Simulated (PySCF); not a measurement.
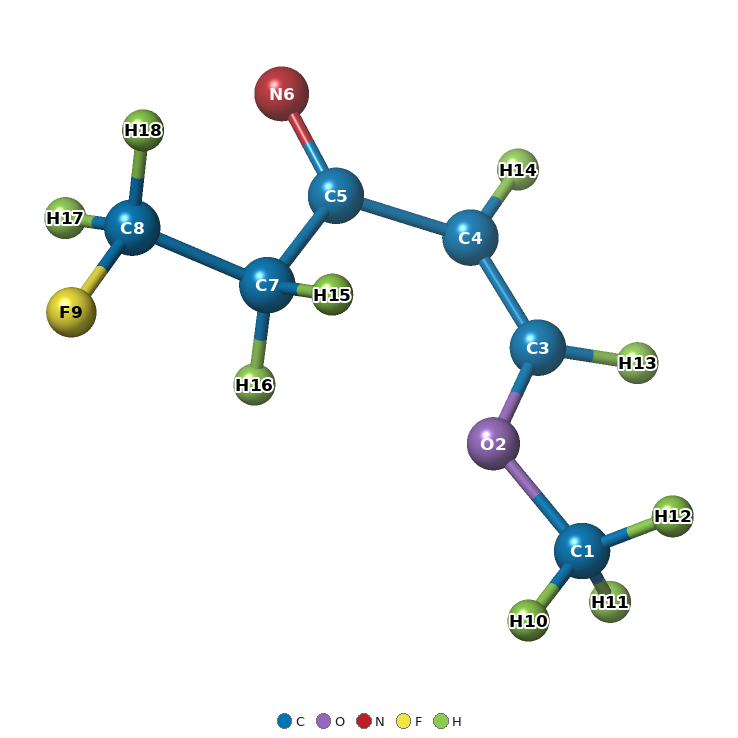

The species is neutral and a spin doublet. The geometry was computed by an optimisation with GFN2-xTB. No frequency run is at hand to confirm it as a minimum. Method: UKS B3LYP, pcH-1 on C F H N O, non-relativistic (PySCF 2.14.0).

Give the isotropic hyperfine couplings (Fermi-contact term alone) of C1, O2, C3, C4, C5, N6, C7, C8, F9, H10, H11, H12, H13, H14, H15, H16, H17, H18.

```json
{"atom": "C1", "isotope": "13C", "a_iso (MHz)": "0.5"}
{"atom": "O2", "isotope": "17O", "a_iso (MHz)": "1.4"}
{"atom": "C3", "isotope": "13C", "a_iso (MHz)": "2.8"}
{"atom": "C4", "isotope": "13C", "a_iso (MHz)": "117.8"}
{"atom": "C5", "isotope": "13C", "a_iso (MHz)": "−58.0"}
{"atom": "N6", "isotope": "14N", "a_iso (MHz)": "22.7"}
{"atom": "C7", "isotope": "13C", "a_iso (MHz)": "75.3"}
{"atom": "C8", "isotope": "13C", "a_iso (MHz)": "1.2"}
{"atom": "F9", "isotope": "19F", "a_iso (MHz)": "1.3"}
{"atom": "H10", "isotope": "1H", "a_iso (MHz)": "0.1"}
{"atom": "H11", "isotope": "1H", "a_iso (MHz)": "−0.6"}
{"atom": "H12", "isotope": "1H", "a_iso (MHz)": "−0.6"}
{"atom": "H13", "isotope": "1H", "a_iso (MHz)": "9.6"}
{"atom": "H14", "isotope": "1H", "a_iso (MHz)": "−7.8"}
{"atom": "H15", "isotope": "1H", "a_iso (MHz)": "−5.2"}
{"atom": "H16", "isotope": "1H", "a_iso (MHz)": "−6.1"}
{"atom": "H17", "isotope": "1H", "a_iso (MHz)": "2.0"}
{"atom": "H18", "isotope": "1H", "a_iso (MHz)": "1.2"}
```

The PySCF run behind this (18 atoms in its input) took 4.2 min of wall time on one thread of Intel Xeon at 2.5 GHz, with a peak memory of 1.2 GiB. The host was shared with other jobs, which can slow a run.
